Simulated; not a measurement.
```sh
dft run in.yaml --threads 2 --pin off --events-out ev --progress --plain --max-ram 4352MiB
```

```yaml
crystal:
  periodic: [false, false, false]
  atoms:
    - {symbol: O, position_ang: [-0.123654, -1.166234, 0.132999]}
    - {symbol: Sn, position_ang: [0.124903, 1.001951, -0.147343]}
    - {symbol: H, position_ang: [-0.907792, -1.671579, -0.116430]}
    - {symbol: H, position_ang: [0.462926, -1.729277, 0.653930]}
    - {symbol: H, position_ang: [-0.726104, 1.072916, -1.599484]}
    - {symbol: H, position_ang: [-0.639011, 1.526378, 1.260621]}
    - {symbol: H, position_ang: [1.808731, 0.965864, -0.184282]}
basis:
  gaussian: {orbitals: def2-TZVPP}
total_charge: 1
hamiltonian: {xc: {name: B3LYP}, dispersion: d4}
```

Describe the molecule in this file.

It has 7 atoms: 5 hydrogen, 1 oxygen and 1 tin (H₅OSn⁺). SMILES: `[OH2+][SnH3]`. The point group is Cs. Coordination, clear cases only: 1 O trigonal planar.

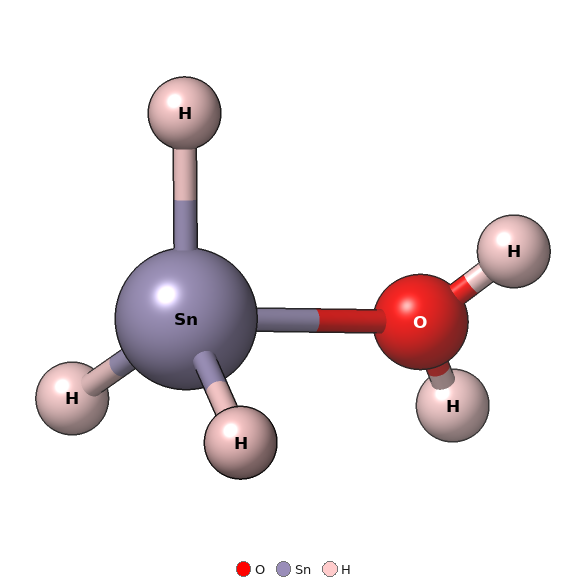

Cost: a run of the B3LYP-D4/def2-TZVPP calculation behind this (7 atoms in its input) took 0.9 s (wall time) on 2 threads of Intel Xeon 6975P-C. The host was shared with other jobs. The program was a development build.
